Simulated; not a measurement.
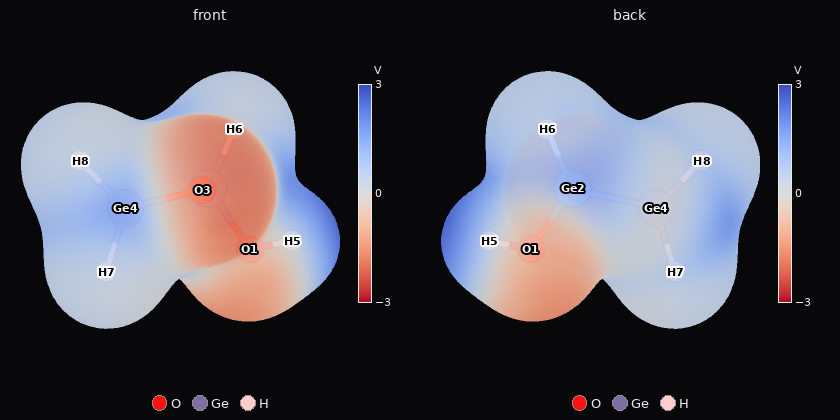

Figure. Ge$_{2}$H$_{4}$O$_{2}$. The molecular electrostatic potential painted on the density surface at 0.002 e/bohr³, seen from the front and from behind; red is negative and blue positive.

These are results of RKS B3LYP-D4/def2-SVP, not measurements.

```yaml
atoms:
  - { symbol: O, position_ang: [-0.3591, 1.6689, -1.2689] }
  - { symbol: Ge, position_ang: [-0.5235, 0.6165, 0.1604] }
  - { symbol: O, position_ang: [1.0890, -0.0100, 0.7877] }
  - { symbol: Ge, position_ang: [0.3385, -1.5473, 0.0725] }
  - { symbol: H, position_ang: [-0.2748, 2.6059, -1.0419] }
  - { symbol: H, position_ang: [-1.3407, 1.3286, 1.2597] }
  - { symbol: H, position_ang: [1.1000, -2.0837, -1.1539] }
  - { symbol: H, position_ang: [0.0627, -2.6359, 1.1284] }
```

> Which sites attract a positive test charge, and which a negative one?

A positive charge is drawn to the negative regions and a negative charge to the positive ones. The most negative region (about −1.9 V) lies over O3, the most positive (about +2.4 V) over H5. O3 is a likely acceptor of a hydrogen bond.

The B3LYP-D4/def2-SVP relaxation behind this (8 atoms in its input) took 45 s of wall time on 2 threads of Intel Xeon 6975P-C (Granite Rapids), with a peak memory of 0.31 GiB. The host was shared with other jobs. The program was a development build.
